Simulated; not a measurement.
Si5Sn: several calculations on one system

### Relaxation

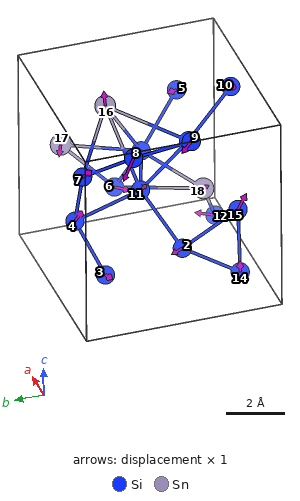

This is a relaxation of an amorphous cell of composition Si$_{5}$Sn (coarse preliminary run). The starting structure is drawn; purple arrows show the displacements (the part carried along by the change of the cell is left out), at their true length.

A ball-and-stick model of the cell of the calculation, reduced to other axes, seen from a free direction. Lengths and directions refer to the drawn axes.

Case: the last frame of the dynamics.

These are results of DFT PBE, scalar-relativistic, plane waves, PAW, not measurements.

Input
```yaml
crystal:
  lattice:
    - [7.520395, -0.085267, -0.025175]
    - [-0.085267, 6.925834, 0.049583]
    - [-0.025175, 0.049583, 7.217339]
  atoms:
    - { symbol: Si, position: [0.5496639215, 0.3183374656, 0.5178246371] }
    - { symbol: Si, position: [0.3059950139, 0.8327679282, 0.5497083257] }
    - { symbol: Si, position: [0.1613367027, 0.7164679726, 0.1950216772] }
    - { symbol: Si, position: [0.4484143615, 0.6499788463, 0.0642857989] }
    - { symbol: Si, position: [0.7435692359, 0.1556183065, 0.7554952144] }
    - { symbol: Si, position: [0.2662197077, 0.1523319163, 0.435602798] }
    - { symbol: Si, position: [0.7872757079, 0.8024829543, 0.0533665301] }
    - { symbol: Si, position: [0.9603394507, 0.9861220608, 0.252272887] }
    - { symbol: Si, position: [0.9519874362, 0.9256579464, 0.5681190137] }
    - { symbol: Si, position: [0.96521398, 0.5475323512, 0.9001206382] }
    - { symbol: Si, position: [0.5498547587, 0.6458226233, 0.4018291575] }
    - { symbol: Si, position: [0.0175499913, 0.1731273122, 0.9412381776] }
    - { symbol: Si, position: [0.7723801821, 0.6441291068, 0.649808556] }
    - { symbol: Si, position: [0.1290479382, 0.8567654624, 0.8363279251] }
    - { symbol: Si, position: [0.507321305, 0.899494638, 0.8132470333] }
    - { symbol: Sn, position: [0.9059704723, 0.4216513253, 0.300973477] }
    - { symbol: Sn, position: [0.5127404254, 0.0842602631, 0.1858379914] }
    - { symbol: Sn, position: [0.3299851366, 0.4008686513, 0.8060555156] }
  symmetry: { detect: false }
basis:
  ecutwfc: 420
kpoints:
  mp_grid: { grid: [2, 2, 2], shift: [0.5, 0.5, 0.5] }
hamiltonian:
  xc: pbe
scf:
  occupations: { method: gaussian, width: 0.1 }
  lower_state_search: "off"
output:
  forces: true
  stress: true
  eigenvalues: true
relax:
  adjacent_minimum: "off"
  f_tol: 0.04
  max_steps: 70
  cell: { stress_tol: 0.3 }
```

Run as
```bash
dft run input.yaml --threads 2 --pin off --max-ram 5120MiB --backend cpu --events-out ev --progress --plain --runs-dir out
```

Question: Atoms of which element are displaced furthest, and by how much?

Answer: Silicon: up to 0.92 Å, against 0.60 Å for tin.

Question: Describe the change and its energy.

Answer: Si8 moves most relative to the cell: 0.92 Å along [−2 2 −3]. By element the largest moves are Si 0.92 Å, Sn 0.60 Å. The drawn cell changes as follows: a 6.927 → 7.502 Å (+8.3 %), b 7.218 → 7.293 Å (+1.0 %), c 7.521 → 6.628 Å (−11.9 %), α 89.6° → 98.7°, β 88.6° → 90.0°, γ 89.2° → 79.4°; the volume changes by −6.3 %. Among the contacts that change: Si4–Sn16 4.667 → 3.114 Å, Si6–Si12 4.118 → 2.569 Å, Si2–Si15 2.465 → 3.579 Å, Si1–Si4 4.051 → 2.948 Å. New near contacts form, among them: Si13–Si15 (2.96 → 2.39 Å). Bond angles that change, for instance: Si4–Si3–Sn16 123.6° → 70.8°, Si1–Si11–Si4 109.7° → 71.6°, Si1–Sn18–Si12 127.9° → 91.5°. Over 19 accepted moves (22 points after the start) the energy falls by 156 meV per atom. Largest force component left free by the constraints: 0.89 eV/Å at the start, 0.033 eV/Å at the end. Pressure: −2.26 GPa at the start and 0.06 GPa at the end. The line search rejected the trial steps at points 11, 18 of the run, counted from 0. The SCF was repeated once at an unchanged geometry on a basis and grid sized afresh for the cell, which shifted the energy by 1.0 meV per atom at most.

Limits of the set-up: the k-point mesh may be coarse for a cell with partly filled bands; the periodic images lie only 6.9 Å apart, so the values are limited by the cell's size.

### Dynamics

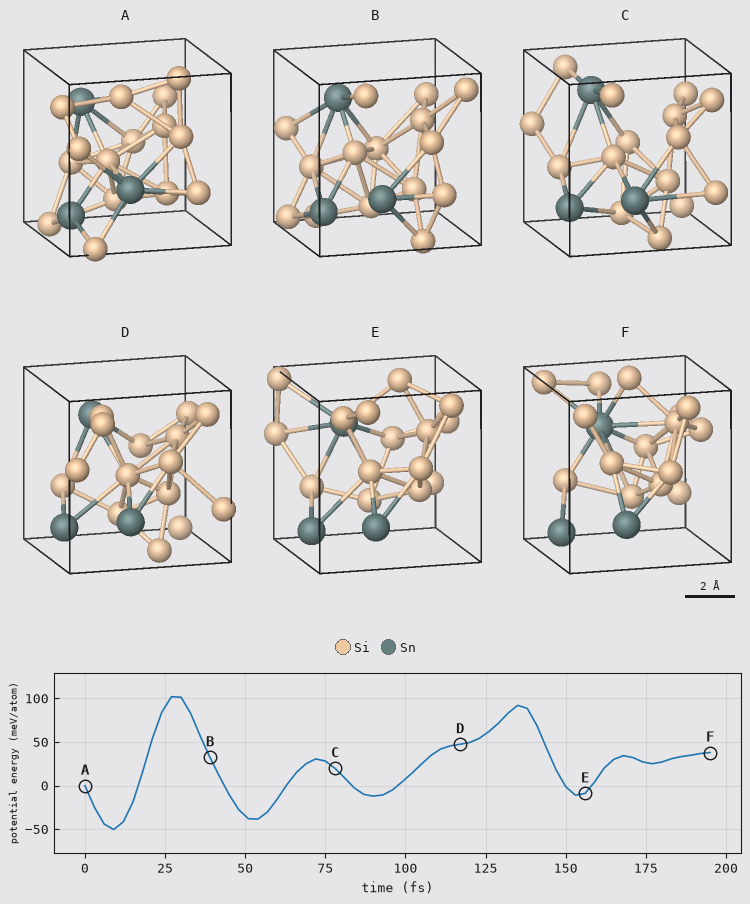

Molecular dynamics of an amorphous cell of composition Si5Sn (18 atoms in the cell), 195 fs long. Frames (A at 0 fs, B at 39 fs, C at 78 fs, D at 117 fs, E at 156 fs, F at 195 fs) and the history of the run. The picture is a ball-and-stick view of the simulation cell, seen slightly off an axis. Atoms that leave the cell re-enter on the other side. Bonds to atoms that aren't drawn are left out.

Level of theory: DFT PBE, scalar-relativistic, plane waves, PAW. Run with plane-wave cutoff 420 eV; k-point mesh 1 × 1 × 1; Fermi-Dirac smearing 0.259 eV; volume 0.96 times that of the reference cell; set temperature 3000 K; time step 3 fs.

What do the frames and curves show?

Answer. The mean temperature in the second half is 3167 K (standard deviation 475 K). The temperature is still climbing (2664 K in the second quarter, 3584 K in the last), so the run isn't equilibrated. The potential energy in the second half lies on average 36.3 meV per atom above the first frame. The mean pressure there is 4.5 GPa. Root-mean-square distances from the starting positions over the second half, with the common drift of all atoms taken out: Si 1.25 Å, Sn 0.64 Å. That is already a fair part of the typical shortest distance between atoms in the first frame, about 2.4 Å and still growing, as in a liquid, though 195 fs is too short to measure diffusion. Bond changes: 13 Si–Si bonds break between 63 fs and 195 fs; 13 Si–Si bonds form between 66 fs and 192 fs.

Limits of the set-up: the periodic images lie only 6.9 Å apart, so the values are limited by the cell's size.

### Dynamics

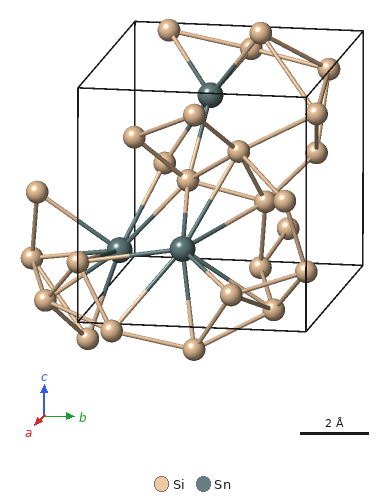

Starting frame of a dynamics run of an amorphous cell of composition Si₅Sn (18 atoms in the cell). It starts from the last geometry of an earlier run, with fresh velocities. Style: ball-and-stick. Shown: the simulation cell, slightly off an axis. Bonds to atoms that aren't drawn are left out.

The calculation used DFT PBE, scalar-relativistic, plane waves, PAW.

The input:
```yaml
crystal:
  lattice:
    - [7.520395, -0.085267, -0.025175]
    - [-0.085267, 6.925834, 0.049583]
    - [-0.025175, 0.049583, 7.217339]
  atoms:
    - { symbol: Si, position: [0.5673244997, 0.3747292214, 0.4976900126] }
    - { symbol: Si, position: [0.2876796474, 0.8676665244, 0.5565603544] }
    - { symbol: Si, position: [0.1023367521, 0.6977107867, 0.1738305313] }
    - { symbol: Si, position: [0.4053212536, 0.6520757793, 0.0913363145] }
    - { symbol: Si, position: [0.7658895563, 0.1888517754, 0.730891585] }
    - { symbol: Si, position: [0.2744753929, 0.1994665284, 0.4819492797] }
    - { symbol: Si, position: [0.7734710379, 0.8023059032, 0.0212710786] }
    - { symbol: Si, position: [0.9411662344, 0.9863534372, 0.2391496214] }
    - { symbol: Si, position: [0.9917121635, 0.90462425, 0.5510737259] }
    - { symbol: Si, position: [0.9871813964, 0.5068736291, 0.9007408349] }
    - { symbol: Si, position: [0.5551160748, 0.7111252645, 0.417478985] }
    - { symbol: Si, position: [0.0184084174, 0.1537142357, 0.9740975475] }
    - { symbol: Si, position: [0.7393873152, 0.6396030157, 0.6807389127] }
    - { symbol: Si, position: [0.1492162154, 0.8869944974, 0.8747459613] }
    - { symbol: Si, position: [0.5368250157, 0.9296681694, 0.7955370834] }
    - { symbol: Sn, position: [0.8756900204, 0.427960422, 0.2946717272] }
    - { symbol: Sn, position: [0.5467697458, 0.0708699421, 0.182488521] }
    - { symbol: Sn, position: [0.306414425, 0.4075361403, 0.7885355454] }
  symmetry: { detect: false }
basis:
  ecutwfc: 420
  xc_grid: 1
kpoints:
  mp_grid: { grid: [1, 1, 1], shift: [0.25, 0.25, 0.25] }
hamiltonian:
  xc: pbe
scf:
  occupations: { method: fermi_dirac, width: 0.05 }
  lower_state_search: "off"
  convergence: { dr2_threshold: 1.0e-05 }
output:
  forces: true
  stress: true
md:
  timestep: 3.0
  n_steps: 38
  ensemble: nvt_langevin
  friction: 0.015
  temperature: 300.0
  initial_velocities: maxwell_boltzmann
  seed: 62284
```

Command:
```bash
dft run input.yaml --threads 2 --pin off --max-ram 5120MiB --backend cpu --events-out ev --progress --plain --runs-dir out
```

Question: What does the trajectory do?

Answer: Over the second half the temperature averages 376 K (spread ±59 K). The temperature is still falling (628 K in the second quarter, 364 K in the last), so the run isn't equilibrated. The potential energy still changes at the end, so equilibrium isn't shown. The potential energy in the second half lies on average 75.3 meV per atom below the first frame. The first frame is far from relaxed (forces up to 2.2 eV/Å), so much of the motion is the structure settling. The mean pressure there is −1.9 GPa. Root-mean-square distances from the starting positions over the second half, with the common drift of all atoms taken out: Si 0.34 Å, Sn 0.21 Å. The run lasts only 114 fs, too short to tell vibration from diffusion.

Along the run (each row but the first and the last is the mean over the interval that it begins):

| time (fs) | potential energy (meV/atom) | T (K) | p (GPa) |
| --- | --- | --- | --- |
| 0.0 | 0.0 | 283 | -0.5 |
| 12.0 | -13.9 | 328 | -1.1 |
| 24.0 | -41.8 | 545 | -1.7 |
| 36.0 | -63.5 | 654 | -2.1 |
| 48.0 | -76.0 | 600 | -2.1 |
| 60.0 | -69.0 | 384 | -1.8 |
| 72.0 | -65.2 | 343 | -1.7 |
| 84.0 | -80.4 | 426 | -1.9 |
| 96.0 | -82.9 | 380 | -2.0 |
| 108.0 | -79.9 | 311 | -2.0 |

The paths of the atoms:

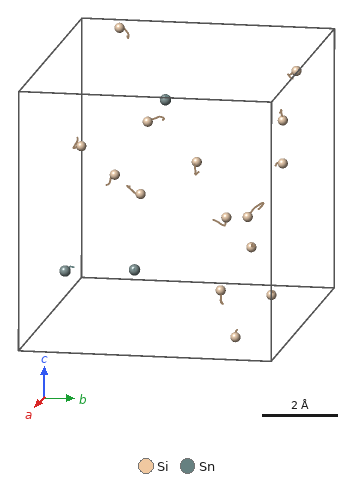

Limits of the set-up: the periodic images lie only 6.9 Å apart, so the values are limited by the cell's size.

Wall time of the runs with 18 atoms in the input: PBE dynamics run (2 runs), 3.9 to 6.7 min each; PBE cell relaxation, 9.4 min. They ran on 2 threads of AMD EPYC (Zen 3). The times give a sense of scale, and aren't a controlled comparison. The hosts were shared with other jobs. The program was a development build.
